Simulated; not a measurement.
Nudged elastic band of Al2NH7O

Al2NH7O, computed with RKS CAM-B3LYP-D4/def2-SVP.

It belongs to a series of runs on one base structure; here: band between the two ends.

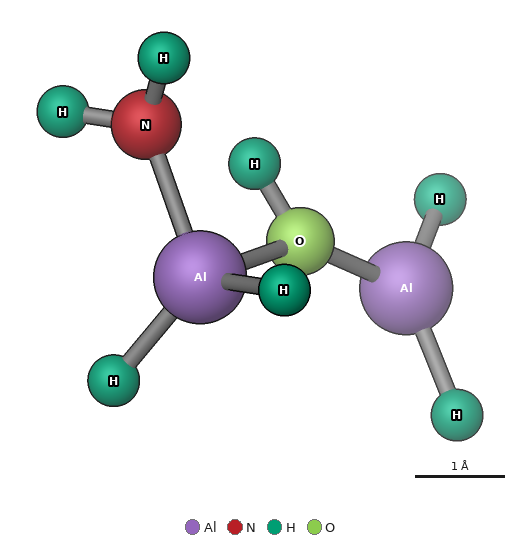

**Figure 1.** The input geometry (ball-and-stick view, seen at a tilt). Sticks mark near contacts. Bond lengths as drawn: Al–H 1.57 to 1.59 Å, Al–N 1.87 Å, Al–O 1.73 to 1.96 Å, H–N 1.02 Å and H–O 1.02 Å.

### Input
```yaml
crystal:
  periodic: [false, false, false]
  atoms:
    - { symbol: Al, position_ang: [0.165015, 0.306391, 0.220381] }
    - { symbol: "N", position_ang: [-0.048683, -0.302373, 1.974247] }
    - { symbol: H, position_ang: [-0.588908, -1.145493, 2.159818] }
    - { symbol: H, position_ang: [0.742918, -0.301944, 2.614947] }
    - { symbol: H, position_ang: [1.579506, 0.950001, -0.112002] }
    - { symbol: H, position_ang: [-0.674734, -0.475403, -0.879968] }
    - { symbol: O, position_ang: [-0.985496, 1.74701, 0.895412] }
    - { symbol: Al, position_ang: [-1.865509, 3.203679, 0.577974] }
    - { symbol: H, position_ang: [-2.713057, 3.787098, 1.765356] }
    - { symbol: H, position_ang: [-1.721371, 3.788729, -0.869185] }
    - { symbol: H, position_ang: [-0.914781, 1.179507, 1.74522] }
basis:
  gaussian: { orbitals: def2-SVP }
hamiltonian:
  xc: cam_b3lyp
  dispersion: d4
neb:
  order_check: false
  images: 5
  f_tol: 0.05
  max_iterations: 60
  final_atoms:
    - { symbol: Al, position_ang: [-0.00288309, 0.56022032, 0.11132092] }
    - { symbol: "N", position_ang: [-0.05462674, -0.25311057, 2.00943505] }
    - { symbol: H, position_ang: [-0.52134833, -1.16080567, 2.04857986] }
    - { symbol: H, position_ang: [0.86726419, -0.35244897, 2.43809883] }
    - { symbol: H, position_ang: [1.5580414, 0.84803274, -0.05249844] }
    - { symbol: H, position_ang: [-0.6813689, -0.60642937, -0.73992827] }
    - { symbol: O, position_ang: [-1.00472546, 1.93469283, 0.46361151] }
    - { symbol: Al, position_ang: [-1.91158432, 3.35216527, 0.41291936] }
    - { symbol: H, position_ang: [-2.12800451, 4.13728398, -0.94361654] }
    - { symbol: H, position_ang: [-2.54945052, 3.87216333, 1.77074469] }
    - { symbol: H, position_ang: [-0.59641373, 0.40543809, 2.57353303] }
  initial_path:
    images:
      - { positions_ang: [[0.165015, 0.306391, 0.220381], [-0.048683, -0.302373, 1.974247], [-0.588908, -1.145493, 2.159818], [0.742918, -0.301944, 2.614947], [1.579506, 0.950001, -0.112002], [-0.674734, -0.475403, -0.879968], [-0.985496, 1.74701, 0.895412], [-1.865509, 3.203679, 0.577974], [-2.713057, 3.787098, 1.765356], [-1.721371, 3.788729, -0.869185], [-0.914781, 1.179507, 1.74522]] }
      - { positions_ang: [[0.15086757, 0.24800055, 0.12668463], [-0.06944932, -0.25096753, 2.04279624], [-0.73596296, -0.9288175, 2.29912513], [0.72829473, -0.17839743, 2.68607226], [1.56838489, 0.71568316, -0.30403809], [-0.82998691, -0.24780665, -0.91101318], [-0.74279113, 1.82743617, 0.86219005], [-1.82966806, 3.10980132, 0.58029707], [-2.78090137, 3.30794427, 1.08056096], [-1.78581003, 3.96337247, -0.15472539], [-0.69807742, 1.17095318, 1.78425031]] }
      - { positions_ang: [[0.13672014, 0.1896101, 0.03298826], [-0.09021564, -0.19956206, 2.11134549], [-0.88301793, -0.712142, 2.43843226], [0.71367147, -0.05485086, 2.75719751], [1.55726379, 0.48136532, -0.49607417], [-0.98523982, -0.02021031, -0.94205835], [-0.50008625, 1.90786233, 0.82896809], [-1.79382711, 3.01592364, 0.58262015], [-2.84874575, 2.82879053, 0.39576593], [-1.85024906, 4.13801594, 0.55973422], [-0.48137384, 1.16239936, 1.82328062]] }
      - { positions_ang: [[0.12257271, 0.13121965, -0.06070812], [-0.11098196, -0.14815659, 2.17989473], [-1.03007289, -0.4954665, 2.5777394], [0.6990482, 0.06869571, 2.82832277], [1.54614268, 0.24704749, -0.68811026], [-1.14049272, 0.20738604, -0.97310353], [-0.25738138, 1.9882885, 0.79574614], [-1.75798617, 2.92204597, 0.58494322], [-2.91659012, 2.3496368, -0.28902911], [-1.91468809, 4.31265941, 1.27419383], [-0.26467026, 1.15384554, 1.86231093]] }
      - { positions_ang: [[0.08075411, 0.27421987, -0.00336511], [-0.09219689, -0.18314125, 2.12307484], [-0.86049803, -0.71724622, 2.40135288], [0.7551202, -0.07168585, 2.69824812], [1.55010892, 0.44737591, -0.47623965], [-0.98745145, -0.06388576, -0.89537844], [-0.50649607, 1.97042328, 0.68503459], [-1.80918555, 3.06541907, 0.52760193], [-2.65372825, 2.94551919, -0.50722492], [-2.12627557, 4.16582738, 1.43971078], [-0.37525142, 0.90437639, 2.09938496]] }
      - { positions_ang: [[0.03893551, 0.41722009, 0.05397791], [-0.07341181, -0.21812591, 2.06625495], [-0.69092318, -0.93902594, 2.22496637], [0.8111922, -0.21206741, 2.56817348], [1.55407516, 0.64770432, -0.26436905], [-0.83441017, -0.33515756, -0.81765336], [-0.75561077, 1.95255805, 0.57432305], [-1.86038493, 3.20879217, 0.47026065], [-2.39086638, 3.54140159, -0.72542073], [-2.33786304, 4.01899536, 1.60522774], [-0.48583258, 0.65490724, 2.33645899]] }
      - { positions_ang: [[-0.00288309, 0.56022032, 0.11132092], [-0.05462674, -0.25311057, 2.00943505], [-0.52134833, -1.16080567, 2.04857986], [0.86726419, -0.35244897, 2.43809883], [1.5580414, 0.84803274, -0.05249844], [-0.6813689, -0.60642937, -0.73992827], [-1.00472546, 1.93469283, 0.46361151], [-1.91158432, 3.35216527, 0.41291936], [-2.12800451, 4.13728398, -0.94361654], [-2.54945052, 3.87216333, 1.77074469], [-0.59641373, 0.40543809, 2.57353303]] }
```

Run on 4 threads of Arm Neoverse V2, 24 GiB of memory available, shared host.

Command:
```bash
dft run input.yaml --threads 4 --pin off --max-ram 5120MiB --backend cpu --events-out ev --progress --plain --runs-dir out
```

### What the program printed
```
Engine: dft, aarch64-unknown-linux-gnu
Functional definition: CAM-B3LYP
  parameter alpha = 0.19
  parameter beta = 0.46
  parameter omega = 0.33/bohr
  parameter ac = 0.81
  exchange = (1 - alpha - beta)*b88_x + beta*b88_x_sr(omega) + alpha*exact_x + beta*exact_x_lr(omega)
  correlation = (1 - ac)*vwn5_c + ac*lyp_c
1016 factors; integrals over basis functions are off by at most 4.6e-4 eV
380 factors; integrals over basis functions are off by at most 1.6e-6 eV
mean field evaluation 1: about -16831.5293 eV, gradient 6.4e1 eV
mean field evaluation 2: about -16826.4864 eV, gradient 8.1e1 eV
mean field evaluation 4: about -16839.1323 eV, gradient 4.1e0 eV
mean field evaluation 8: about -16839.1730 eV, gradient 5.1e-2 eV
mean field -16839.17299357 eV, -618.8281935122 hartree, gradient 8.6e-5 eV, S^2 0.000000; 0 other end points of the search recorded, 0 dependent functions left out
the calculation of the forces begins
reference -16839.17314476 eV, -618.8281990686 hartree; 24, 24 occupied and 75, 75 virtual orbitals, 1016 factors
1016 factors; integrals over basis functions are off by at most 7.6e-4 eV
380 factors; integrals over basis functions are off by at most 1.8e-6 eV
mean field evaluation 16: about -16831.7740 eV, gradient 6.7e1 eV
mean field -16840.18756224 eV, -618.8654782232 hartree, gradient 2.4e-5 eV, S^2 0.000000; 0 other end points of the search recorded, 0 dependent functions left out
[... from here on the field's lines of each further geometry are left out, up to the last ...]
NEB iter   1: max|band force component| = 1.894e1 eV/Å  barrier→ = 7.6954 eV  barrier← = 8.7055 eV  Δτ_max = 0.1995 Å  (174 SCF iters)
NEB iter   2: max|band force component| = 8.226e0 eV/Å  barrier→ = 2.6567 eV  barrier← = 3.6668 eV  Δτ_max = 0.1951 Å  (146 SCF iters)
NEB iter   3: max|band force component| = 4.360e0 eV/Å  barrier→ = 1.0875 eV  barrier← = 2.0976 eV  Δτ_max = 0.1950 Å  (143 SCF iters)
NEB iter   4: max|band force component| = 2.094e0 eV/Å  barrier→ = 0.3423 eV  barrier← = 1.3524 eV  Δτ_max = 0.1948 Å  (140 SCF iters)
NEB iter   5: max|band force component| = 1.208e0 eV/Å  barrier→ = 0.0474 eV  barrier← = 1.0575 eV  Δτ_max = 0.2000 Å  (139 SCF iters)
NEB iter   6: max|band force component| = 1.872e0 eV/Å  barrier→ = 0.0295 eV  barrier← = 1.0396 eV  Δτ_max = 0.0994 Å  (138 SCF iters)
NEB iter   7: max|band force component| = 6.423e-1 eV/Å  barrier→ = 0.0125 eV  barrier← = 1.0226 eV  Δτ_max = 0.1990 Å  (142 SCF iters)
NEB iter   8: max|band force component| = 2.207e0 eV/Å  barrier→ = 0.0000 eV  barrier← = 1.0101 eV  Δτ_max = 0.1004 Å  (146 SCF iters)
NEB iter   9: max|band force component| = 1.549e0 eV/Å  barrier→ = 0.0000 eV  barrier← = 1.0101 eV  Δτ_max = 0.1008 Å  (142 SCF iters)
NEB iter  10: max|band force component| = 1.246e0 eV/Å  barrier→ = 0.0000 eV  barrier← = 1.0101 eV  Δτ_max = 0.1009 Å  (133 SCF iters)
NEB iter  11: max|band force component| = 7.341e-1 eV/Å  barrier→ = 0.0000 eV  barrier← = 1.0101 eV  Δτ_max = 0.1011 Å  (140 SCF iters)
NEB iter  12: max|band force component| = 6.010e-1 eV/Å  barrier→ = 0.0000 eV  barrier← = 1.0101 eV  Δτ_max = 0.0998 Å  (141 SCF iters)
NEB iter  13: max|band force component| = 2.884e-1 eV/Å  barrier→ = -0.9175 eV  barrier← = 0.0926 eV  CI = image 1  Δτ_max = 0.1977 Å  (142 SCF iters)
NEB iter  14: max|band force component| = 4.698e-1 eV/Å  barrier→ = -0.7830 eV  barrier← = 0.2271 eV  CI = image 1  Δτ_max = 0.2000 Å  (145 SCF iters)
NEB iter  15: max|band force component| = 9.097e-1 eV/Å  barrier→ = -0.4666 eV  barrier← = 0.5435 eV  CI = image 1  Δτ_max = 0.0991 Å  (143 SCF iters)
NEB iter  16: max|band force component| = 1.159e0 eV/Å  barrier→ = -0.4674 eV  barrier← = 0.5427 eV  CI = image 1  Δτ_max = 0.1000 Å  (140 SCF iters)
NEB iter  17: max|band force component| = 1.018e0 eV/Å  barrier→ = -0.3068 eV  barrier← = 0.7033 eV  CI = image 1  Δτ_max = 0.2000 Å  (141 SCF iters)
NEB iter  18: max|band force component| = 8.856e-1 eV/Å  barrier→ = -0.0472 eV  barrier← = 0.9629 eV  CI = image 1  Δτ_max = 0.1002 Å  (141 SCF iters)
NEB iter  19: max|band force component| = 8.718e-1 eV/Å  barrier→ = -0.0171 eV  barrier← = 0.9930 eV  CI = image 1  Δτ_max = 0.2000 Å  (138 SCF iters)
NEB iter  20: max|band force component| = 6.935e-1 eV/Å  barrier→ = 0.0364 eV  barrier← = 1.0465 eV  CI = image 1  Δτ_max = 0.1992 Å  (139 SCF iters)
NEB iter  21: max|band force component| = 5.695e-1 eV/Å  barrier→ = 0.0445 eV  barrier← = 1.0546 eV  CI = image 1  Δτ_max = 0.0454 Å  (142 SCF iters)
NEB iter  22: max|band force component| = 4.877e-1 eV/Å  barrier→ = 0.0314 eV  barrier← = 1.0415 eV  CI = image 1  Δτ_max = 0.0607 Å  (137 SCF iters)
NEB iter  23: max|band force component| = 3.443e-1 eV/Å  barrier→ = 0.0168 eV  barrier← = 1.0269 eV  CI = image 1  Δτ_max = 0.0744 Å  (139 SCF iters)
NEB iter  24: max|band force component| = 1.772e-1 eV/Å  barrier→ = 0.0086 eV  barrier← = 1.0187 eV  CI = image 1  Δτ_max = 0.2000 Å  (140 SCF iters)
NEB iter  25: max|band force component| = 7.200e-1 eV/Å  barrier→ = 0.0039 eV  barrier← = 1.0140 eV  CI = image 1  Δτ_max = 0.1006 Å  (138 SCF iters)
NEB iter  26: max|band force component| = 4.250e-1 eV/Å  barrier→ = 0.0107 eV  barrier← = 1.0208 eV  CI = image 1  Δτ_max = 0.1005 Å  (141 SCF iters)
NEB iter  27: max|band force component| = 3.502e-1 eV/Å  barrier→ = 0.0045 eV  barrier← = 1.0146 eV  CI = image 1  Δτ_max = 0.1011 Å  (137 SCF iters)
NEB iter  28: max|band force component| = 1.415e-1 eV/Å  barrier→ = 0.0046 eV  barrier← = 1.0147 eV  CI = image 1  Δτ_max = 0.1738 Å  (136 SCF iters)
the calculation of the forces begins
reference -16840.16173635 eV, -618.8645291393 hartree; 24, 24 occupied and 75, 75 virtual orbitals, 1016 factors
1016 factors; integrals over basis functions are off by at most 4.7e-4 eV
380 factors; integrals over basis functions are off by at most 1.6e-6 eV
mean field evaluation 1120: about -16839.0544 eV, gradient 7.4e0 eV
mean field -16839.16789106 eV, -618.8280059984 hartree, gradient 1.7e-5 eV, S^2 0.000000; 1 other end points of the search recorded, 0 dependent functions left out
the calculation of the forces begins
reference -16839.16804215 eV, -618.8280115510 hartree; 24, 24 occupied and 75, 75 virtual orbitals, 1016 factors
NEB iter  29: max|band force component| = 4.255e-2 eV/Å  barrier→ = 0.0042 eV  barrier← = 1.0143 eV  CI = image 1  Δτ_max = 0.0000 Å  (266 SCF iters)
```

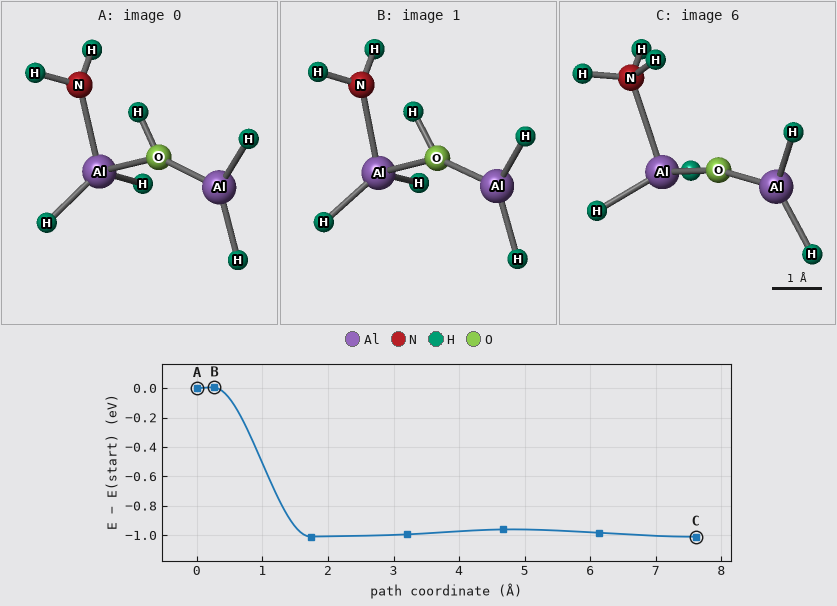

**Figure 2.** Images of the last band (counted from 0; ball-and-stick, seen at a tilt) above the energy along the path; the line is a cubic interpolation that uses the forces. The highest image is number 1, 0.004 eV above the start and 1.014 eV above the end (the climbing image); the end lies 1.010 eV below the start. A further maximum stands at image 4, −0.961 eV from the start, so the path isn't one elementary step. The path is 7.61 Å long. The band converged in 29 iterations.

```
Total energy: -16839.34034043 eV, -618.8343433960 hartree
Atom 0 at     0.196381     0.348777     0.176155 Å, force     0.007609    -0.017299     0.019036 eV/Å
Atom 1 at    -0.108106    -0.252252     1.953930 Å, force    -0.006214     0.004589    -0.029859 eV/Å
Atom 2 at    -0.657449    -1.094588     2.117288 Å, force     0.000407     0.003418     0.003331 eV/Å
Atom 3 at     0.647550    -0.242370     2.636949 Å, force     0.001397     0.006481    -0.001532 eV/Å
Atom 4 at     1.637520     0.965096    -0.074043 Å, force    -0.000107     0.001822     0.001460 eV/Å
Atom 5 at    -0.570045    -0.484723    -0.936580 Å, force    -0.000337     0.001050    -0.000996 eV/Å
Atom 6 at    -0.976424     1.719358     0.859744 Å, force    -0.012657     0.040408    -0.036241 eV/Å
Atom 7 at    -1.866566     3.177307     0.617445 Å, force     0.012790    -0.012569     0.003481 eV/Å
Atom 8 at    -2.735022     3.690925     1.823741 Å, force    -0.000031     0.000475     0.002181 eV/Å
Atom 9 at    -1.727068     3.863381    -0.788076 Å, force    -0.004050    -0.000167    -0.000549 eV/Å
Atom 10 at    -0.865871     1.046292     1.705647 Å, force     0.001192    -0.028207     0.039687 eV/Å
Dipole moment:    -0.302703     0.169461     0.475398 e Å
this run last wrote the band of iteration 29 to [file]
```

### The last band as extended XYZ (Å, eV, eV/Å)
```
11
Properties=species:S:1:pos:R:3:forces:R:3 image=0 energy=-16839.34441
Al    0.1650    0.3064    0.2204   -0.0041   0.0090  -0.0093
N    -0.0487   -0.3024    1.9742    0.0052  -0.0160   0.0144
H    -0.5889   -1.1455    2.1598    0.0059   0.0069   0.0018
H     0.7429   -0.3019    2.6149   -0.0099  -0.0002  -0.0021
H     1.5795    0.9500   -0.1120   -0.0018   0.0001   0.0012
H    -0.6747   -0.4754   -0.8800    0.0027   0.0000   0.0009
O    -0.9855    1.7470    0.8954    0.0008   0.0002  -0.0124
Al   -1.8655    3.2037    0.5780   -0.0027   0.0038   0.0018
H    -2.7131    3.7871    1.7654    0.0012   0.0023   0.0010
H    -1.7214    3.7887   -0.8692   -0.0002  -0.0002  -0.0009
H    -0.9148    1.1795    1.7452    0.0030  -0.0059   0.0036
11
Properties=species:S:1:pos:R:3:forces:R:3 image=1 energy=-16839.34019
Al    0.1964    0.3488    0.1762    0.0076  -0.0173   0.0190
N    -0.1081   -0.2523    1.9539   -0.0062   0.0046  -0.0299
H    -0.6574   -1.0946    2.1173    0.0004   0.0034   0.0033
H     0.6475   -0.2424    2.6369    0.0014   0.0065  -0.0015
H     1.6375    0.9651   -0.0740   -0.0001   0.0018   0.0015
H    -0.5700   -0.4847   -0.9366   -0.0003   0.0010  -0.0010
O    -0.9764    1.7194    0.8597   -0.0127   0.0404  -0.0362
Al   -1.8666    3.1773    0.6174    0.0128  -0.0126   0.0035
H    -2.7350    3.6909    1.8237    0.0000   0.0005   0.0022
H    -1.7271    3.8634   -0.7881   -0.0040  -0.0002  -0.0005
H    -0.8659    1.0463    1.7056    0.0012  -0.0282   0.0397
11
Properties=species:S:1:pos:R:3:forces:R:3 image=2 energy=-16840.35385
Al    0.0864    0.6367    0.1666   -0.0230   0.0240   0.0023
N    -0.1372   -0.3282    1.9811   -0.0058   0.0131  -0.0161
H    -0.4407   -1.2991    1.8874    0.0108  -0.0012   0.0055
H     0.7171   -0.3122    2.5409   -0.0004  -0.0138   0.0086
H     1.6438    0.9807    0.2018    0.0058  -0.0029   0.0058
H    -0.4494   -0.4822   -0.8367   -0.0022  -0.0044   0.0028
O    -0.9975    1.9539    0.4928    0.0105  -0.0108   0.0029
Al   -1.9089    3.3667    0.4020   -0.0143   0.0160   0.0044
H    -2.8820    3.7041    1.6101    0.0247  -0.0086  -0.0257
H    -1.7962    4.3342   -0.8474   -0.0040  -0.0251   0.0265
H    -0.8604    0.1826    2.4935   -0.0021   0.0137  -0.0171
11
Properties=species:S:1:pos:R:3:forces:R:3 image=3 energy=-16840.33899
Al    0.1282    0.6673    0.1899    0.0017  -0.0081   0.0221
N    -0.0923   -0.2843    2.0048   -0.0104   0.0152  -0.0187
H    -0.8895   -0.9234    2.0043   -0.0013  -0.0056   0.0007
H     0.7349   -0.8063    2.2997   -0.0034  -0.0075   0.0017
H     1.6687    1.0740    0.2841    0.0031   0.0031   0.0023
H    -0.3161   -0.4816   -0.8246    0.0067   0.0032  -0.0004
O    -1.0318    1.9248    0.4745    0.0056   0.0137  -0.0179
Al   -2.0098    3.2883    0.3441   -0.0090  -0.0054  -0.0016
H    -3.4285    3.2702    1.0486    0.0061   0.0014   0.0203
H    -1.5101    4.5697   -0.4368   -0.0033  -0.0002  -0.0158
H    -0.2789    0.4384    2.7035    0.0042  -0.0099   0.0074
11
Properties=species:S:1:pos:R:3:forces:R:3 image=4 energy=-16840.30527
Al    0.0836    0.6188    0.1719    0.0109   0.0055  -0.0061
N    -0.0749   -0.2486    2.0369    0.0047   0.0172  -0.0058
H    -0.8489   -0.9137    2.0888   -0.0078   0.0029  -0.0026
H     0.7769   -0.7321    2.3287   -0.0040  -0.0036  -0.0188
H     1.6312    1.0124    0.1805   -0.0005   0.0021   0.0097
H    -0.3911   -0.5778   -0.7706   -0.0068  -0.0090   0.0097
O    -1.0469    1.9109    0.4160   -0.0039   0.0012   0.0105
Al   -1.9993    3.2956    0.3193    0.0172  -0.0223  -0.0002
H    -3.5447    3.1651    0.0013   -0.0013  -0.0055   0.0038
H    -1.3520    4.7109    0.6063   -0.0031   0.0125  -0.0024
H    -0.2590    0.4957    2.7133   -0.0054  -0.0010   0.0023
11
Properties=species:S:1:pos:R:3:forces:R:3 image=5 energy=-16840.32824
Al    0.0640    0.5862    0.1408    0.0191   0.0071  -0.0063
N    -0.0852   -0.2334    2.0292    0.0113   0.0139  -0.0052
H    -0.8376   -0.9213    2.0961   -0.0005   0.0077   0.0014
H     0.7803   -0.6816    2.3359   -0.0022  -0.0061   0.0007
H     1.6269    0.9088    0.0936   -0.0014  -0.0067  -0.0079
H    -0.5075   -0.6129   -0.7431   -0.0097  -0.0011   0.0048
O    -0.9757    1.9497    0.3964   -0.0300  -0.0096   0.0143
Al   -1.9524    3.3188    0.3484   -0.0114  -0.0025   0.0073
H    -2.9928    3.5359   -0.8242    0.0289   0.0029  -0.0121
H    -1.8503    4.3606    1.5384   -0.0063  -0.0063   0.0050
H    -0.2951    0.5264    2.6807    0.0022   0.0005  -0.0020
11
Properties=species:S:1:pos:R:3:forces:R:3 image=6 energy=-16840.35452
Al   -0.0029    0.5602    0.1113   -0.0138   0.0106  -0.0054
N    -0.0546   -0.2531    2.0094    0.0163  -0.0185   0.0061
H    -0.5213   -1.1608    2.0486   -0.0044  -0.0054  -0.0064
H     0.8673   -0.3524    2.4381    0.0061   0.0009  -0.0090
H     1.5580    0.8480   -0.0525   -0.0032   0.0044   0.0026
H    -0.6814   -0.6064   -0.7399    0.0003  -0.0008   0.0056
O    -1.0047    1.9347    0.4636    0.0086   0.0007   0.0019
Al   -1.9116    3.3522    0.4129   -0.0096  -0.0026   0.0190
H    -2.1280    4.1373   -0.9436    0.0050  -0.0037   0.0122
H    -2.5495    3.8722    1.7707    0.0126  -0.0101  -0.0313
H    -0.5964    0.4054    2.5735   -0.0180   0.0244   0.0049
```

### Summary

```json
{"quantity": "outcome", "value": "converged"}
{"quantity": "highest image above the start", "value": "0.004 eV"}
{"quantity": "highest image above the end", "value": "1.014 eV"}
{"quantity": "wall time", "value": "2.7 min (CPU time 9.8 min)"}
{"quantity": "peak memory", "value": "0.24 GiB"}
```

### Notes

Whether the highest image is a saddle point, and of what order, was not checked.
